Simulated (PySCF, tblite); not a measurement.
# CH₅FN₂O, a complex of two parts: infrared bands, NMR shifts, interaction energy and electronic excitations, part 2 of 4

tblite 0.8.0 and PySCF 2.14.0. Atoms count from 0, parts from 1.

### 5 NMR shieldings: PBE0/pcSseg-1

The job: settings as JSON, then the geometry in Å.

```
{"job": {"kind": "nmr", "xc": "PBE0", "basis": "pcSseg-1"}, "charge": 0, "multiplicity": 1, "parts": [{"atoms": "0-7", "charge": 0, "multiplicity": 1}, {"atoms": "8-9", "charge": 0, "multiplicity": 1}]}
N      1.161567    -0.155251    -0.050388
C      0.024244     0.570297     0.136767
N     -1.147716    -0.019565    -0.201149
O      0.075035     1.716612     0.594711
H      1.126413    -1.160852    -0.136541
H      2.002339     0.245726     0.342071
H     -1.957949     0.599940    -0.160378
H     -1.177155    -0.836609    -0.792400
F     -2.292161     2.405373     0.379160
H     -1.339995     2.316601     0.537299
```

Method: GIAO PBE0/pcSseg-1 NMR shielding, non-relativistic, gas phase.

What it wrote:

```text
coarse grid: 8488 points
cycle   1  E = -325.1817228553  dE =  6.883e-01  |g| = 9.085e-01  |ddm| = 2.582e+00
cycle   2  E = -324.9175477986  dE =  2.642e-01  |g| = 1.516e+00  |ddm| = 1.593e+00
cycle   3  E = -325.3163474039  dE = -3.988e-01  |g| = 2.621e-01  |ddm| = 1.150e+00
cycle   4  E = -325.3286009375  dE = -1.225e-02  |g| = 4.999e-02  |ddm| = 1.768e-01
cycle   5  E = -325.3289630272  dE = -3.621e-04  |g| = 1.324e-02  |ddm| = 3.121e-02
cycle   6  E = -325.3289973995  dE = -3.437e-05  |g| = 3.283e-03  |ddm| = 1.081e-02
cycle   7  E = -325.3289994313  dE = -2.032e-06  |g| = 5.485e-04  |ddm| = 2.340e-03
final grid: 82864 points
cycle   8  E = -325.3653108340  dE = -2.721e-05  |g| = 1.136e-02  |ddm| = 1.887e-02
cycle   9  E = -325.3652579571  dE =  5.288e-05  |g| = 2.039e-02  |ddm| = 1.853e-02
cycle  10  E = -325.3653345464  dE = -7.659e-05  |g| = 1.567e-03  |ddm| = 1.271e-02
cycle  11  E = -325.3653349899  dE = -4.435e-07  |g| = 1.630e-04  |ddm| = 1.002e-03
cycle  12  E = -325.3653349939  dE = -4.007e-09  |g| = 9.832e-05  |ddm| = 1.595e-04
cycle  13  E = -325.3653349956  dE = -1.673e-09  |g| = 1.721e-05  |ddm| = 6.545e-05
cycle  14  E = -325.3653349956  dE = -5.730e-11  |g| = 3.610e-06  |ddm| = 1.304e-05
converged SCF energy = -325.3653349956

GIAO shielding tensors (ppm)
atom      isotropic    diamagn.    paramagn.     s11        s22        s33       span
  0 N      177.202     321.467    -144.264    117.130    158.351    256.127    138.997
  1 C       20.871     242.480    -221.609    -52.004     18.598     96.019    148.023
  2 N      174.015     323.898    -149.883    106.404    172.526    243.114    136.710
  3 O       62.448     398.076    -335.628    -59.970    -44.166    291.480    351.450
  4 H       27.841      32.252      -4.410     22.463     26.025     35.035     12.572
  5 H       27.669      30.349      -2.681     22.599     24.514     35.894     13.296
  6 H       24.861      29.924      -5.064     15.909     23.639     35.035     19.126
  7 H       27.684      32.719      -5.035     22.540     25.984     34.529     11.990
  8 F      397.775     472.019     -74.244    310.797    366.331    516.196    205.399
  9 H       20.935      24.798      -3.863      6.136     11.829     44.842     38.706

== part 1 alone, relaxed ==
coarse grid: 6776 points
cycle   1  E = -224.8321070859  dE =  6.920e-01  |g| = 8.539e-01  |ddm| = 2.412e+00
cycle   2  E = -224.4180265450  dE =  4.141e-01  |g| = 1.687e+00  |ddm| = 2.062e+00
cycle   3  E = -224.9655626177  dE = -5.475e-01  |g| = 2.148e-01  |ddm| = 1.566e+00
cycle   4  E = -224.9741934405  dE = -8.631e-03  |g| = 6.701e-02  |ddm| = 1.650e-01
cycle   5  E = -224.9750185715  dE = -8.251e-04  |g| = 1.099e-02  |ddm| = 3.712e-02
cycle   6  E = -224.9750431565  dE = -2.459e-05  |g| = 3.400e-03  |ddm| = 9.366e-03
cycle   7  E = -224.9750456176  dE = -2.461e-06  |g| = 4.325e-04  |ddm| = 2.901e-03
final grid: 65888 points
cycle   8  E = -225.0022352097  dE = -6.259e-06  |g| = 1.154e-02  |ddm| = 1.481e-02
cycle   9  E = -225.0021738754  dE =  6.133e-05  |g| = 2.151e-02  |ddm| = 2.009e-02
cycle  10  E = -225.0022594626  dE = -8.559e-05  |g| = 1.552e-03  |ddm| = 1.436e-02
cycle  11  E = -225.0022599028  dE = -4.402e-07  |g| = 1.450e-04  |ddm| = 1.068e-03
cycle  12  E = -225.0022599068  dE = -3.999e-09  |g| = 7.793e-05  |ddm| = 1.631e-04
cycle  13  E = -225.0022599081  dE = -1.248e-09  |g| = 1.440e-05  |ddm| = 5.401e-05
cycle  14  E = -225.0022599081  dE = -4.763e-11  |g| = 2.665e-06  |ddm| = 1.280e-05
converged SCF energy = -225.0022599081

GIAO shielding tensors (ppm)
atom      isotropic    diamagn.    paramagn.     s11        s22        s33       span
  0 N      178.001     321.503    -143.502    117.781    155.304    260.916    143.134
  1 C       26.031     241.691    -215.660    -64.531     52.023     90.600    155.131
  2 N      178.004     321.537    -143.532    117.790    155.307    260.916    143.126
  3 O        0.728     399.436    -398.708   -169.243   -127.336    298.762    468.005
  4 H       27.982      32.081      -4.099     22.699     26.588     34.659     11.960
  5 H       28.191      30.629      -2.438     23.504     24.785     36.285     12.781
  6 H       28.192      30.660      -2.468     23.505     24.785     36.286     12.781
  7 H       27.983      32.110      -4.127     22.700     26.589     34.660     11.960

== part 2 alone, relaxed ==
coarse grid: 1712 points
cycle   1  E = -100.2870803827  dE = -3.896e-02  |g| = 4.914e-01  |ddm| = 8.688e-01
cycle   2  E = -100.2730785915  dE =  1.400e-02  |g| = 6.190e-01  |ddm| = 4.848e-01
cycle   3  E = -100.3249183307  dE = -5.184e-02  |g| = 1.834e-02  |ddm| = 2.498e-01
cycle   4  E = -100.3249668171  dE = -4.849e-05  |g| = 3.248e-03  |ddm| = 8.721e-03
cycle   5  E = -100.3249681137  dE = -1.297e-06  |g| = 6.590e-05  |ddm| = 1.213e-03
final grid: 16976 points
cycle   6  E = -100.3345043154  dE = -9.391e-06  |g| = 3.171e-03  |ddm| = 6.244e-03
cycle   7  E = -100.3345037127  dE =  6.028e-07  |g| = 3.857e-03  |ddm| = 2.730e-03
cycle   8  E = -100.3345056449  dE = -1.932e-06  |g| = 3.166e-05  |ddm| = 1.486e-03
cycle   9  E = -100.3345056451  dE = -2.009e-10  |g| = 6.211e-06  |ddm| = 2.239e-05
converged SCF energy = -100.3345056451

GIAO shielding tensors (ppm)
atom      isotropic    diamagn.    paramagn.     s11        s22        s33       span
  0 F      410.492     464.813     -54.322    374.653    374.653    482.168    107.515
  1 H       29.249      29.556      -0.306     21.945     21.945     43.859     21.915
```

Run time: 21 s. Hardware: 1 thread of Intel Xeon Platinum 8259CL at 2.50GHz, shared host; peak memory 0.52 GiB.

The references, computed at this level on geometries of the same kind, shield at (ppm): 1H TMS 31.27, 13C TMS 184.4, 19F CFCl3 177.2, 15N NH3 265.7, 17O H2O 334.6. Their shielding less the atom's gives the shift. The references are single molecules in the gas phase, so shifts against H2O, NH3, PH3, H3PO4 or CFCl3 are not on the usual liquid scales and can be off by tens of ppm.

```tsv
atoms	environment	σ (ppm)	δ (ppm)
C1	carbon bonded to 2 N, O	20.9	163.5
H9	hydrogen on a fluorine	20.94	10.33
H6	hydrogen on a nitrogen bonded to C	24.86	6.41
H5	hydrogen on a nitrogen bonded to C	27.67	3.60
H7	hydrogen on a nitrogen bonded to C	27.68	3.58
H4	hydrogen on a nitrogen bonded to C	27.84	3.43
N2	nitrogen bonded to C, 2 H	174.0	91.7
N0	nitrogen bonded to C, 2 H	177.2	88.5
O3	oxygen bonded to C	62.4	272.1
F8	fluorine bonded to H	397.8	-220.5
```

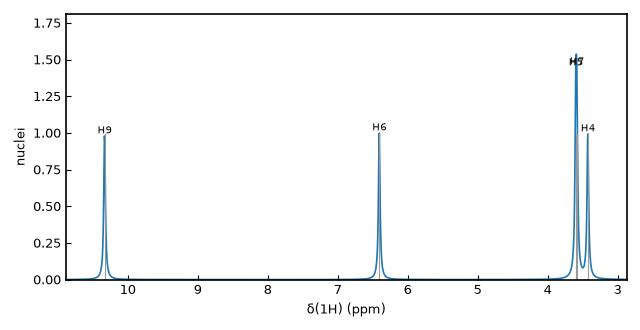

1H lines at the computed shifts, without couplings. Lines are broadened to a width of 0.03 ppm (Lorentzian).

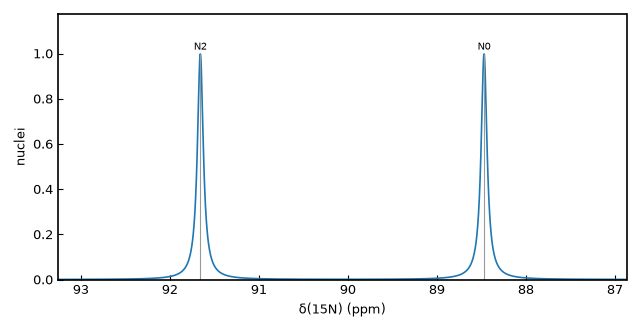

15N lines at the computed shifts, without couplings. Lines are broadened to a width of 0.08 ppm (Lorentzian).

Charges from the same density, by scheme (e):

```tsv
atoms	Mulliken	IAO	Hirshfeld	ESP fit
N0	-0.42	-0.52	-0.18	-0.94
C1	0.61	0.52	0.22	0.92
N2	-0.43	-0.52	-0.18	-0.97
O3	-0.54	-0.52	-0.26	-0.61
F8	-0.38	-0.52	-0.26	-0.49
```

IAO charges:

```tsv
atom	value (e)
N0	-0.52
C1	0.52
N2	-0.52
O3	-0.52
H4	0.28
H5	0.29
H6	0.30
H7	0.28
F8	-0.52
H9	0.40
```

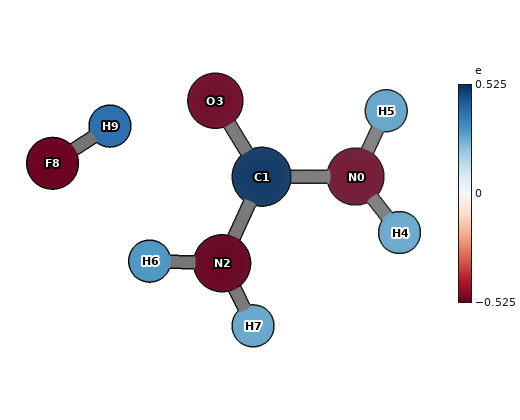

IAO charges, as colours on the atoms.

Mayer bond orders: N0–C1 1.18, C1–N2 1.22, C1–O3 1.68.

What binding changes (parts relaxed alone, same level, their own basis):

```tsv
atom	σ alone (ppm)	σ in the cluster	shift on binding (ppm)
O3	0.73	62.45	-61.72
F8	410.49	397.77	+12.72
C1	26.03	20.87	+5.16
N2	178.00	174.01	+3.99
N0	178.00	177.20	+0.80
H9	29.25	20.94	+8.31
H6	28.19	24.86	+3.33
H5	28.19	27.67	+0.52
H7	27.98	27.68	+0.30
```

### 6 Interaction energy: PBE0-D3(BJ)/def2-TZVP

The job, as its differences from that of step 5:

```diff
@@ -1,2 +1,2 @@
-{"job": {"kind": "nmr", "xc": "PBE0", "basis": "pcSseg-1"}, "charge": 0, "multiplicity": 1, "parts": [{"atoms": "0-7", "charge": 0, "multiplicity": 1}, {"atoms": "8-9", "charge": 0, "multiplicity": 1}]}
+{"job": {"kind": "inter", "xc": "PBE0", "basis": "def2-TZVP", "disp": "d3bj", "pairs": false}, "charge": 0, "multiplicity": 1, "parts": [{"atoms": "0-7", "charge": 0, "multiplicity": 1}, {"atoms": "8-9", "charge": 0, "multiplicity": 1}]}
 N      1.161567    -0.155251    -0.050388
```

Method: PBE0-D3(BJ)/def2-TZVP interaction energy, counterpoise and uncorrected, gas phase.

What it wrote:

```text
part 1, own basis, geometry of the cluster
coarse grid: 6776 points
cycle   1  E = -224.9722016500  dE =  6.999e-01  |g| = 8.816e-01  |ddm| = 2.066e+00
cycle   2  E = -224.4222779227  dE =  5.499e-01  |g| = 1.870e+00  |ddm| = 3.447e+00
cycle   3  E = -225.1151546244  dE = -6.929e-01  |g| = 2.296e-01  |ddm| = 2.922e+00
cycle   4  E = -225.1245804908  dE = -9.426e-03  |g| = 8.630e-02  |ddm| = 1.611e-01
cycle   5  E = -225.1259544912  dE = -1.374e-03  |g| = 9.721e-03  |ddm| = 4.295e-02
cycle   6  E = -225.1259712194  dE = -1.673e-05  |g| = 4.236e-03  |ddm| = 8.074e-03
cycle   7  E = -225.1259751758  dE = -3.956e-06  |g| = 5.328e-04  |ddm| = 4.941e-03
final grid: 65888 points
cycle   8  E = -225.1160601425  dE = -2.457e-05  |g| = 1.127e-02  |ddm| = 3.101e-02
cycle   9  E = -225.1160013629  dE =  5.878e-05  |g| = 2.104e-02  |ddm| = 1.814e-02
cycle  10  E = -225.1160826305  dE = -8.127e-05  |g| = 1.848e-03  |ddm| = 1.399e-02
cycle  11  E = -225.1160832486  dE = -6.181e-07  |g| = 1.973e-04  |ddm| = 1.675e-03
cycle  12  E = -225.1160832562  dE = -7.587e-09  |g| = 8.134e-05  |ddm| = 1.710e-04
cycle  13  E = -225.1160832575  dE = -1.323e-09  |g| = 2.040e-05  |ddm| = 6.725e-05
cycle  14  E = -225.1160832576  dE = -8.873e-11  |g| = 4.775e-06  |ddm| = 1.410e-05
converged SCF energy = -225.1160832576

part 2, own basis, geometry of the cluster
coarse grid: 1712 points
cycle   1  E = -100.3462925446  dE = -6.629e-02  |g| = 4.980e-01  |ddm| = 6.569e-01
cycle   2  E = -100.3116123593  dE =  3.468e-02  |g| = 7.312e-01  |ddm| = 5.515e-01
cycle   3  E = -100.3878135741  dE = -7.620e-02  |g| = 2.324e-02  |ddm| = 3.024e-01
cycle   4  E = -100.3878913317  dE = -7.776e-05  |g| = 4.931e-03  |ddm| = 1.076e-02
cycle   5  E = -100.3878941908  dE = -2.859e-06  |g| = 2.589e-04  |ddm| = 1.708e-03
final grid: 16976 points
cycle   6  E = -100.3894627547  dE = -2.273e-05  |g| = 2.701e-03  |ddm| = 7.056e-03
cycle   7  E = -100.3894619675  dE =  7.872e-07  |g| = 3.632e-03  |ddm| = 2.457e-03
cycle   8  E = -100.3894637485  dE = -1.781e-06  |g| = 9.213e-05  |ddm| = 1.404e-03
cycle   9  E = -100.3894637496  dE = -1.041e-09  |g| = 1.847e-05  |ddm| = 4.713e-05
cycle  10  E = -100.3894637496  dE = -4.586e-11  |g| = 2.725e-06  |ddm| = 8.468e-06
converged SCF energy = -100.3894637496

part 1, own basis, relaxed alone
coarse grid: 6776 points
cycle   1  E = -224.9812465938  dE =  6.849e-01  |g| = 8.665e-01  |ddm| = 2.072e+00
cycle   2  E = -224.5258537703  dE =  4.554e-01  |g| = 1.753e+00  |ddm| = 2.881e+00
cycle   3  E = -225.1175833344  dE = -5.917e-01  |g| = 2.218e-01  |ddm| = 2.366e+00
cycle   4  E = -225.1265826674  dE = -8.999e-03  |g| = 7.528e-02  |ddm| = 1.525e-01
cycle   5  E = -225.1276233786  dE = -1.041e-03  |g| = 1.008e-02  |ddm| = 3.886e-02
cycle   6  E = -225.1276424827  dE = -1.910e-05  |g| = 3.890e-03  |ddm| = 8.649e-03
cycle   7  E = -225.1276457903  dE = -3.308e-06  |g| = 4.747e-04  |ddm| = 4.409e-03
final grid: 65888 points
cycle   8  E = -225.1178534110  dE = -2.478e-05  |g| = 1.134e-02  |ddm| = 3.213e-02
cycle   9  E = -225.1177951445  dE =  5.827e-05  |g| = 2.103e-02  |ddm| = 1.743e-02
cycle  10  E = -225.1178761562  dE = -8.101e-05  |g| = 1.759e-03  |ddm| = 1.333e-02
cycle  11  E = -225.1178767174  dE = -5.613e-07  |g| = 1.991e-04  |ddm| = 1.560e-03
cycle  12  E = -225.1178767250  dE = -7.622e-09  |g| = 8.143e-05  |ddm| = 1.683e-04
cycle  13  E = -225.1178767264  dE = -1.346e-09  |g| = 1.922e-05  |ddm| = 6.628e-05
cycle  14  E = -225.1178767265  dE = -7.969e-11  |g| = 3.887e-06  |ddm| = 1.389e-05
converged SCF energy = -225.1178767265

part 2, own basis, relaxed alone
coarse grid: 1712 points
cycle   1  E = -100.3519134024  dE = -3.692e-02  |g| = 4.924e-01  |ddm| = 6.727e-01
cycle   2  E = -100.3243695149  dE =  2.754e-02  |g| = 6.905e-01  |ddm| = 5.289e-01
cycle   3  E = -100.3907970609  dE = -6.643e-02  |g| = 2.197e-02  |ddm| = 2.848e-01
cycle   4  E = -100.3908648664  dE = -6.781e-05  |g| = 4.200e-03  |ddm| = 9.997e-03
cycle   5  E = -100.3908669003  dE = -2.034e-06  |g| = 2.293e-04  |ddm| = 1.450e-03
final grid: 16976 points
cycle   6  E = -100.3918703816  dE = -1.816e-05  |g| = 4.133e-03  |ddm| = 5.735e-03
cycle   7  E = -100.3918687265  dE =  1.655e-06  |g| = 5.435e-03  |ddm| = 3.661e-03
cycle   8  E = -100.3918726442  dE = -3.918e-06  |g| = 9.126e-05  |ddm| = 2.087e-03
cycle   9  E = -100.3918726452  dE = -9.861e-10  |g| = 1.638e-05  |ddm| = 4.230e-05
converged SCF energy = -100.3918726452

cluster
final grid: 82864 points
cycle   1  E = -325.5328530284  dE = -3.096e-02  |g| = 7.120e-02  |ddm| = 6.975e-01
cycle   2  E = -325.5327489477  dE =  1.041e-04  |g| = 8.788e-02  |ddm| = 1.039e-01
cycle   3  E = -325.5340514609  dE = -1.303e-03  |g| = 2.588e-02  |ddm| = 6.070e-02
cycle   4  E = -325.5341602433  dE = -1.088e-04  |g| = 5.928e-03  |ddm| = 1.627e-02
cycle   5  E = -325.5341649358  dE = -4.693e-06  |g| = 3.367e-03  |ddm| = 5.714e-03
cycle   6  E = -325.5341668941  dE = -1.958e-06  |g| = 4.671e-04  |ddm| = 2.086e-03
cycle   7  E = -325.5341669334  dE = -3.936e-08  |g| = 1.686e-04  |ddm| = 3.754e-04
cycle   8  E = -325.5341669389  dE = -5.533e-09  |g| = 2.985e-05  |ddm| = 1.027e-04
cycle   9  E = -325.5341669391  dE = -1.188e-10  |g| = 1.633e-05  |ddm| = 2.639e-05
converged SCF energy = -325.5341669391

part 1 in the basis of the cluster
final grid: 82864 points
cycle   1  E = -225.1163748876  dE = -2.961e-04  |g| = 2.402e-03  |ddm| = 2.833e-01
cycle   2  E = -225.1163766277  dE = -1.740e-06  |g| = 2.682e-03  |ddm| = 1.949e-02
cycle   3  E = -225.1163777576  dE = -1.130e-06  |g| = 1.033e-03  |ddm| = 2.444e-03
cycle   4  E = -225.1163779371  dE = -1.795e-07  |g| = 3.301e-04  |ddm| = 1.175e-03
cycle   5  E = -225.1163779605  dE = -2.342e-08  |g| = 3.034e-05  |ddm| = 2.724e-04
cycle   6  E = -225.1163779606  dE = -1.549e-10  |g| = 1.345e-05  |ddm| = 2.653e-05
converged SCF energy = -225.1163779606

part 2 in the basis of the cluster
final grid: 82864 points
cycle   1  E = -100.3908727768  dE = -1.411e-03  |g| = 1.059e-02  |ddm| = 3.301e-01
cycle   2  E = -100.3908717322  dE =  1.045e-06  |g| = 1.374e-02  |ddm| = 2.011e-02
cycle   3  E = -100.3908976728  dE = -2.594e-05  |g| = 7.777e-04  |ddm| = 6.887e-03
cycle   4  E = -100.3908977917  dE = -1.189e-07  |g| = 1.357e-04  |ddm| = 1.255e-03
cycle   5  E = -100.3908977945  dE = -2.824e-09  |g| = 8.517e-06  |ddm| = 9.935e-05
cycle   6  E = -100.3908977945  dE = -1.624e-11  |g| = 1.727e-06  |ddm| = 6.660e-06
converged SCF energy = -100.3908977945

Interaction energy (kcal/mol)
  counterpoise      -17.617
  uncorrected       -18.706
  dispersion part    -0.743
  deformation         2.641
  binding           -14.976

Decomposition of the uncorrected value (kcal/mol)
  electrostatic     -29.989
  Pauli              32.277
  orbital           -20.252
  dispersion         -0.743

Charge of each part in the cluster: 0.050 -0.050
```

Wall time 33 s (1 thread of Intel Xeon Platinum 8259CL at 2.50GHz, shared host); peak memory 0.59 GiB.

Contacts at this geometry (a selection, picked against the atoms' radii; other short pairs can be missing):

```tsv
atoms	distance (Å)	kind (by distance and angle)	angle (°)
H9···O3	1.54	hydrogen bond	161
H6···F8	1.91	hydrogen bond	136
```

The decomposition goes in steps from the parts' own densities: electrostatics between them unchanged, then the rise on making their orbitals orthogonal (called Pauli here; it holds the exchange-correlation between the parts too, so it can be small or negative at long range), then orbital relaxation, then the dispersion term. Charges of the parts share the cluster's density out in proportion to the parts' own densities.

The SCF energies in the log hold no dispersion term; the tabulated energies do.

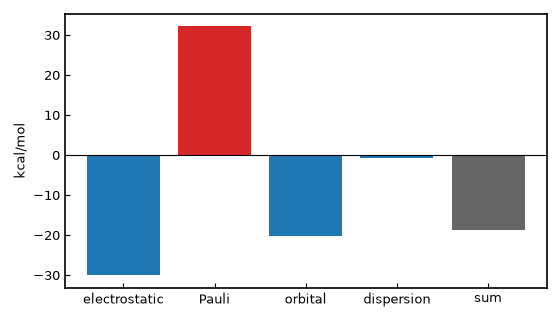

The terms of the uncorrected interaction energy.

The parts:

```tsv
part	SMILES	deformation (kcal/mol)	HOMO alone (eV)	charge in the cluster (e)
1	NC(N)=O	1.13	-7.49	0.050
2	F	1.51	-11.64	-0.050
```

[end of part 2 of 4]
